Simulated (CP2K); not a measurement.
# SiH4O3 (SMILES O[SiH](O)O): BLYP-D3(BJ)/DZVP-MOLOPT-SR-GTH (core potential)

Aim: the energy change on altering one bond length of SiH4O3 at BLYP-D3(BJ)/DZVP-MOLOPT-SR-GTH (core potential), from 2 runs. 

The calculation is run with CP2K 2026.2.

## Step 1: The structure to begin with

SiH4O3: 8 atoms, total charge 0, spin state singlet. As SMILES, `O[SiH](O)O`. Geometry: relaxed at PBE0-D4/def2-TZVP. This is one conformer, not always the lowest.

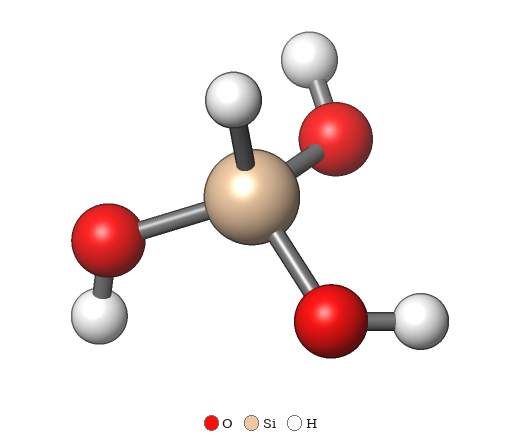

Viewed from a chosen angle; oxygen red, silicon light orange, hydrogen white.

## Step 2: The energy at BLYP-D3(BJ)/DZVP-MOLOPT-SR-GTH (core potential)

molecule.inp reads:

```
&GLOBAL
   PROJECT_NAME molecule
   RUN_TYPE ENERGY
   PRINT_LEVEL MEDIUM
&END GLOBAL

&FORCE_EVAL
   METHOD QUICKSTEP
   &DFT
      BASIS_SET_FILE_NAME BASIS_MOLOPT
      POTENTIAL_FILE_NAME GTH_POTENTIALS
      CHARGE 0
      MULTIPLICITY 1
      &QS
         METHOD GPW
         EPS_DEFAULT 1.0E-10
      &END QS
      &MGRID
         CUTOFF 400
         REL_CUTOFF 50
         NGRIDS 4
      &END MGRID
      &POISSON
         PERIODIC NONE
         POISSON_SOLVER WAVELET
      &END POISSON
      &SCF
         SCF_GUESS ATOMIC
         EPS_SCF 1.0E-06
         MAX_SCF 100
         ADDED_MOS 3
         &DIAGONALIZATION
            ALGORITHM STANDARD
         &END DIAGONALIZATION
         &MIXING
            METHOD BROYDEN_MIXING
            ALPHA 0.3
            NBUFFER 8
         &END MIXING
      &END SCF
      &XC
         &XC_FUNCTIONAL BLYP
         &END XC_FUNCTIONAL
         &VDW_POTENTIAL
            POTENTIAL_TYPE PAIR_POTENTIAL
            &PAIR_POTENTIAL
               TYPE DFTD3(BJ)
               PARAMETER_FILE_NAME dftd3.dat
               REFERENCE_FUNCTIONAL BLYP
               R_CUTOFF 15
            &END PAIR_POTENTIAL
         &END VDW_POTENTIAL
      &END XC
      &PRINT
         &MOMENTS
            PERIODIC F
            REFERENCE COM
            MAX_MOMENT 1
         &END MOMENTS
         &MO ON
            ENERGIES T
            OCCUPATION_NUMBERS T
            NDIGITS 6
            &EACH
               QS_SCF 0
            &END EACH
            ADD_LAST NUMERIC
         &END MO
         &HIRSHFELD OFF
         &END HIRSHFELD
      &END PRINT
   &END DFT
   &SUBSYS
      &CELL
         ABC [angstrom] 13.4 13.4 13.4
         PERIODIC NONE
      &END CELL
      &COORD
         SCALED T
         O    0.48028731   0.61378731   0.46464552
         Si   0.46316045   0.49914552   0.50152612
         O    0.56322761   0.42872015   0.49610075
         O    0.38262313   0.44524254   0.42760821
         H    0.48916045   0.62505597   0.39453358
         H    0.42799627   0.50860821   0.60546642
         H    0.61737687   0.44410075   0.54015299
         H    0.39076493   0.37494403   0.41727985
      &END COORD
      &KIND O
         BASIS_SET DZVP-MOLOPT-SR-GTH-q6
         POTENTIAL GTH-BLYP-q6
      &END KIND
      &KIND Si
         BASIS_SET DZVP-MOLOPT-SR-GTH-q4
         POTENTIAL GTH-BLYP-q4
      &END KIND
      &KIND H
         BASIS_SET DZVP-MOLOPT-SR-GTH-q1
         POTENTIAL GTH-BLYP-q1
      &END KIND
   &END SUBSYS
&END FORCE_EVAL
```

Started as:

```sh
$ OMP_NUM_THREADS=1 cp2k.psmp -i molecule.inp -o molecule.out
```

The log of the run:

```text
CP2K| version string:                                       CP2K version 2026.2
[...]
 GLOBAL| Method name                                                        CP2K
[...]
 GLOBAL| Run type                                                         ENERGY
[...]
 DFT| Spin restricted Kohn-Sham (RKS) calculation                            RKS
 DFT| Multiplicity                                                             1
[...]
 DFT| Charge                                                                   0
[...]
 FUNCTIONAL| BECKE88:
 FUNCTIONAL| LYP:
[...]
 QS| Method:                                                                 GPW
[...]
 QS| Density cutoff [a.u.]:                                                200.0
[...]
 QS| Relative density cutoff [a.u.]:                                        25.0
[...]
                             - Atoms:                                          8
[...]
                             - Spherical basis functions:                     72
[...]
 Number of electrons:                                                         26
[...]
     1 NoMix/Diag. 0.30E+00    5.3     1.33410395       -53.9350045277 -5.39E+01
[...]
    31 Broy./Diag. 0.30E+00    5.1     0.00000064       -54.4640589811 -3.50E-07
  *** SCF run converged in    31 steps ***
[...]
  Overlap energy of the core charge distribution:               0.00000011970235
  Self energy of the core charge distribution:               -141.05889315326434
  Core Hamiltonian energy:                                     40.44354831002703
  Hartree energy:                                              59.43275323372922
  Exchange-correlation energy:                                -13.27154055131450
  Dispersion energy:                                           -0.00992693994147
  Total energy:                                               -54.46405898106172
[...]
                     Mulliken Population Analysis
 #  Atom  Element  Kind  Atomic population                           Net charge
       1     O        1          6.374832                             -0.374832
       2     Si       2          3.341349                              0.658651
       3     O        1          6.383886                             -0.383886
       4     O        1          6.382110                             -0.382110
       5     H        3          0.849438                              0.150562
       6     H        3          0.964587                              0.035413
       7     H        3          0.854239                              0.145761
       8     H        3          0.849560                              0.150440
 # Total charge                             26.000000                 -0.000000
[...]
  Dipole moment [Debye]
    X=  0.1271621E+01 Y= -0.8016575E+00 Z= -0.1453354E+00  Total=      1.5102309
 ENERGY| Total FORCE_EVAL ( QS ) energy [hartree]            -54.464058981061719
[...]
```

Wall time 2.7 min (1 thread of Intel Xeon 6975P-C (Granite Rapids), shared host); peak memory 2.9 GiB.

## Step 3: The distorted shape at the same level

run.inp reads:

```
&GLOBAL
  PROJECT_NAME run
  RUN_TYPE ENERGY
  PRINT_LEVEL MEDIUM
&END GLOBAL

&FORCE_EVAL
  METHOD QS
  &DFT
    BASIS_SET_FILE_NAME BASIS_MOLOPT
    POTENTIAL_FILE_NAME GTH_POTENTIALS
    &QS
      METHOD GPW
      EPS_DEFAULT 1.0E-10
    &END QS
    &MGRID
      CUTOFF 400
      REL_CUTOFF 50
      NGRIDS 4
    &END MGRID
    &POISSON
      PERIODIC NONE
      POISSON_SOLVER WAVELET
    &END POISSON
    &SCF
      SCF_GUESS ATOMIC
      EPS_SCF 1.0E-06
      MAX_SCF 50
      &OT
        MINIMIZER DIIS
        PRECONDITIONER FULL_ALL
      &END OT
      &OUTER_SCF
        EPS_SCF 1.0E-06
        MAX_SCF 10
      &END OUTER_SCF
    &END SCF
    &XC
      &XC_FUNCTIONAL BLYP
      &END XC_FUNCTIONAL
      &VDW_POTENTIAL
        POTENTIAL_TYPE PAIR_POTENTIAL
        &PAIR_POTENTIAL
          TYPE DFTD3(BJ)
          PARAMETER_FILE_NAME dftd3.dat
          REFERENCE_FUNCTIONAL BLYP
          R_CUTOFF 15
        &END PAIR_POTENTIAL
      &END VDW_POTENTIAL
    &END XC
    &PRINT
      &MOMENTS
        PERIODIC F
        REFERENCE COM
        MAX_MOMENT 1
      &END MOMENTS
      &MO_CUBES
        NLUMO 5
        NHOMO -1
        WRITE_CUBE F
      &END MO_CUBES
      &HIRSHFELD OFF
      &END HIRSHFELD
    &END PRINT
  &END DFT
  &SUBSYS
    &CELL
      ABC 13.4 13.4 13.4
      PERIODIC NONE
    &END CELL
    &COORD
      O     -0.050942     1.587884    -0.313547
      Si    -0.280442     0.051684     0.180653
      O      1.060458    -0.892016     0.107953
      O     -1.359642    -0.670616    -0.809847
      H      0.067958     1.738884    -1.253047
      H     -0.751642     0.178484     1.573453
      H      1.894900    -0.655000     0.786800
      H     -1.250542    -1.612616    -0.948247
    &END COORD
    &TOPOLOGY
      &CENTER_COORDINATES
      &END CENTER_COORDINATES
    &END TOPOLOGY
    &KIND O
      BASIS_SET DZVP-MOLOPT-SR-GTH-q6
      POTENTIAL GTH-BLYP-q6
    &END KIND
    &KIND Si
      BASIS_SET DZVP-MOLOPT-SR-GTH-q4
      POTENTIAL GTH-BLYP-q4
    &END KIND
    &KIND H
      BASIS_SET DZVP-MOLOPT-SR-GTH-q1
      POTENTIAL GTH-BLYP-q1
    &END KIND
  &END SUBSYS
&END FORCE_EVAL
```

Started as:

```sh
$ OMP_NUM_THREADS=1 cp2k.psmp run.inp > run.out
```

The log of the run (excerpt; [...] marks lines left out):

```text
CP2K| version string:                                       CP2K version 2026.2
[...]
 GLOBAL| Method name                                                        CP2K
[...]
 GLOBAL| Run type                                                         ENERGY
[...]
 DFT| Spin restricted Kohn-Sham (RKS) calculation                            RKS
 DFT| Multiplicity                                                             1
[...]
 DFT| Charge                                                                   0
[...]
 FUNCTIONAL| BECKE88:
 FUNCTIONAL| LYP:
[...]
 QS| Method:                                                                 GPW
[...]
 QS| Density cutoff [a.u.]:                                                200.0
[...]
 QS| Relative density cutoff [a.u.]:                                        25.0
[...]
                             - Atoms:                                          8
[...]
                             - Spherical basis functions:                     72
[...]
 Number of electrons:                                                         26
[...]
     1 OT DIIS     0.15E+00    5.2     0.19538928       -51.7047557586 -5.17E+01
[...]
    31 OT DIIS     0.15E+00    4.1     0.00000073       -54.4528192679 -2.96E-11
  *** SCF run converged in    31 steps ***
[...]
  Overlap energy of the core charge distribution:               0.00000008939667
  Self energy of the core charge distribution:               -141.05889315326434
  Core Hamiltonian energy:                                     40.25356344233166
  Hartree energy:                                              59.57809756990444
  Exchange-correlation energy:                                -13.21570138376228
  Dispersion energy:                                           -0.00988583253720
  Total energy:                                               -54.45281926793104
[...]
                     Mulliken Population Analysis
 #  Atom  Element  Kind  Atomic population                           Net charge
       1     O        1          6.375590                             -0.375590
       2     Si       2          3.341672                              0.658328
       3     O        1          6.458791                             -0.458791
[...]
  Dipole moment [Debye]
    X=  0.1427963E+01 Y= -0.8087174E+00 Z= -0.5760266E-01  Total=      1.6420779
[...]
 HOMO - LUMO gap [eV] :    7.941046
 ENERGY| Total FORCE_EVAL ( QS ) energy [hartree]            -54.452819267931041
[...]
```

Wall time 2.2 min (1 thread of Intel Xeon 6975P-C (Granite Rapids), shared host); peak memory 1.5 GiB.

## Step 4: Results

At BLYP-D3(BJ)/DZVP-MOLOPT-SR-GTH (core potential):

| quantity | value |
| --- | --- |
| first shape: total energy | -54.46406 Eh |
| first shape: dipole moment | 1.51 D |
| first shape: HOMO energy | -7.42 eV |
| first shape: LUMO energy | 0.97 eV |
| first shape: HOMO–LUMO gap | 8.38 eV |
| first shape: dispersion energy | -26.06 kJ/mol |
| distorted shape: total energy | -54.45282 Eh |
| distorted shape: dipole moment | 1.64 D |
| distorted shape: HOMO energy | -7.35 eV |
| distorted shape: LUMO energy | 0.59 eV |
| distorted shape: HOMO–LUMO gap | 7.94 eV |
| distorted shape: dispersion energy | -25.96 kJ/mol |
| energy change with the O3–H7 bond stretched from 0.958 to 1.102 Å | 0.306 eV |

**Reading.** With the O3–H7 bond stretched from 0.958 to 1.102 Å the energy rises by 0.31 eV (7.1 kcal/mol). The first shape isn't relaxed at this level, so the change isn't measured from a minimum.
